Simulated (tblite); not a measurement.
Run report: Sc2H6O6, frequency calculation

System: Sc2H6O6 (Sc2(OH)6).
Method: GFN1-xTB, R-SCC (tblite 0.8.0).

The geometry was optimised with GFN1-xTB.

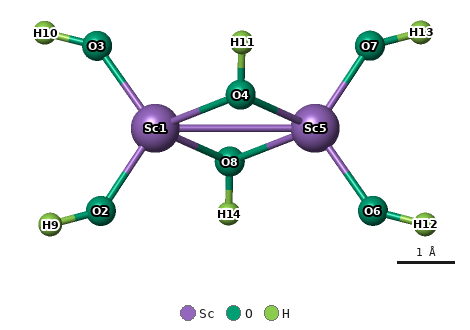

Fig. 1: The structure as given in the input (ball-and-stick view, seen at a tilt; atoms are numbered from 1 in the order of the input). Sticks mark near contacts. Bond lengths as drawn: H–O 0.96 to 0.97 Å, O–Sc 1.81 to 2.04 Å and Sc–Sc 2.83 Å.

### Results in brief

- outcome: converged
- total energy: −33.768916 hartree
- basis functions: 54
- largest force: 0.001 eV/Å
- HOMO: −12.89 eV
- LUMO: −9.63 eV
- zero-point energy: 0.069465 hartree
- dipole moment: 0.02 D
- wavenumbers, lowest and highest: 44 and 3672 cm⁻¹
- hardware: 1 thread of Intel Xeon @ 2.50GHz (Skylake/Cascade Lake), 189 GiB of memory available, shared host
- wall time: 4.5 s
- peak memory: 0.067 GiB

### Notes

Settings chosen away from the usual ones: displacement.

### The input (calc.py)
```python
# GFN1-xTB harmonic vibrations
import json
import numpy as np
from tblite.interface import Calculator
from tblite.interface import symbols_to_numbers
from ase.data import atomic_masses

geometry = """
Sc    -0.778647    -1.165676     0.204770
O     -0.562804    -2.267414     1.629687
O     -2.088164    -1.706845    -0.928088
O     -1.073714     0.816470     0.568129
Sc     0.777275     1.165978    -0.205846
O      2.086531     1.700507     0.930334
O      0.565520     2.273132    -1.627237
O      1.069807    -0.815344    -0.575592
H     -1.000479    -3.006870     2.060215
H     -2.651545    -2.469295    -1.086357
H     -1.831717     1.250357     0.155599
H      2.652311     2.459791     1.094902
H      1.004788     3.016234    -2.049857
H      1.830838    -1.251024    -0.170669
"""
lines = [l.split() for l in geometry.strip().splitlines()]
symbols = [l[0] for l in lines]
numbers = np.array(symbols_to_numbers(symbols))
positions = np.array([l[1:4] for l in lines], float) / 0.529177210903

calc = Calculator("GFN1-xTB", numbers, positions, charge=0, uhf=0)
calc.set("verbosity", 0)
calc.set("accuracy", 0.1)
sp = calc.singlepoint()
h = 0.002  # bohr
n = positions.size
H, D = np.zeros((n, n)), np.zeros((n, 3))
for a in range(n):
    g, d = [], []
    for sign in (1, -1):
        x = positions.ravel().copy()
        x[a] += sign * h
        calc.update(x.reshape(-1, 3))
        y = calc.singlepoint()
        g.append(y.get('gradient').ravel())
        d.append(y.get('dipole'))
    H[a], D[a] = (g[0] - g[1]) / (2 * h), (d[0] - d[1]) / (2 * h)
mass = np.repeat(atomic_masses[numbers], 3)
H = (H + H.T) / 2 / np.sqrt(np.outer(mass, mass))
# project out translations and rotations
com = positions - atomic_masses[numbers] @ positions / atomic_masses[numbers].sum()
T = [np.tile(v, len(numbers)) for v in np.eye(3)] + [np.cross(com, v).ravel() for v in np.eye(3)]
U, sv, _ = np.linalg.svd((np.array(T) * np.sqrt(mass)).T)
Q = U[:, (sv > 1e-3 * sv.max()).sum():]
w, V = np.linalg.eigh(Q.T @ H @ Q)
freq = np.sign(w) * np.sqrt(np.abs(w)) * 5140.487
inten = (((Q @ V).T / np.sqrt(mass)) @ D) ** 2
inten = inten.sum(axis=1) * 974.88
print(f"E = {sp.get('energy'):.8f} Eh, max gradient {np.abs(sp.get('gradient')).max():.2e} Eh/bohr")
print("mode   frequency/cm^-1   IR/(km/mol)")
for i, (v, s) in enumerate(zip(freq, inten), 1):
    print(f"{i:4d} {v:14.2f} {s:14.3f}")
zpe = freq[freq > 0].sum() / 2 / 219474.63
print(f"imaginary modes: {(freq < -10).sum()}, zero-point energy {zpe:.6f} Eh = {zpe * 27.211386:.4f} eV")
out = {k: np.asarray(sp.get(k)).tolist() for k in ("energy", "gradient", "charges", "dipole", "orbital-energies", "orbital-occupations")}
out.update(symbols=symbols, positions=(positions * 0.529177210903).tolist(), frequencies=freq.tolist(), intensities=inten.tolist(), zpe=zpe)
json.dump(out, open("results.json", "w"))
```

Launched with:
```bash
python calc.py
```

### Log
```
E = -33.76891593 Eh, max gradient 1.45e-05 Eh/bohr
mode   frequency/cm^-1   IR/(km/mol)
   1          44.25          3.779
   2          68.35          0.793
   3          94.60          0.005
   4         101.54         28.565
   5         111.27          7.479
   6         116.05          0.004
   7         119.75          0.006
   8         131.92          6.751
   9         148.98          0.001
  10         181.30          0.002
  11         213.97         28.995
  12         220.96          0.261
  13         240.26          0.003
  14         247.26          0.281
  15         256.51        789.930
  16         284.57         27.891
  17         303.59         10.634
  18         305.48        643.192
  19         310.71          0.057
  20         345.95        391.565
  21         346.87          0.730
  22         373.90        938.054
  23         391.84        135.770
  24         399.23          0.137
  25         496.08        202.015
  26         516.96          0.000
  27         538.68          0.005
  28         551.21        458.925
  29         579.29        629.384
  30         579.68        104.024
  31        3592.41        156.536
  32        3594.54          1.584
  33        3669.77         30.894
  34        3669.84         25.272
  35        3671.42        237.209
  36        3672.39          0.648
imaginary modes: 0, zero-point energy 0.069465 Eh = 1.8902 eV
```

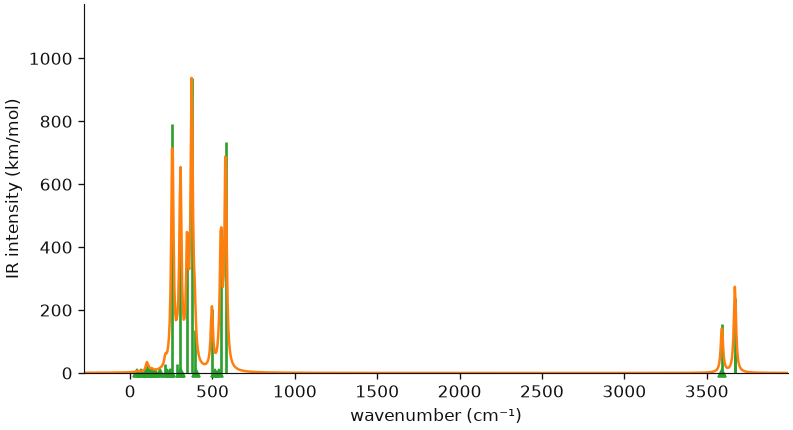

Fig. 2: Harmonic infrared spectrum, unscaled: sticks (degenerate modes added up, dark ones marked on the axis) with a Lorentzian envelope of 16 cm⁻¹ full width, scaled to the tallest stick. 36 modes from 44 to 3672 cm⁻¹, none imaginary. The strongest line is at 374 cm⁻¹ (938 km/mol).

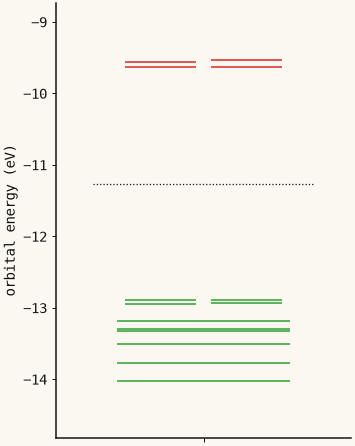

Fig. 3: Orbital energies near the frontier; the dotted line parts filled from empty levels, and levels within 0.02 eV of each other stand side by side. Highest filled −12.89 eV, lowest empty −9.63 eV, 3.26 eV apart.
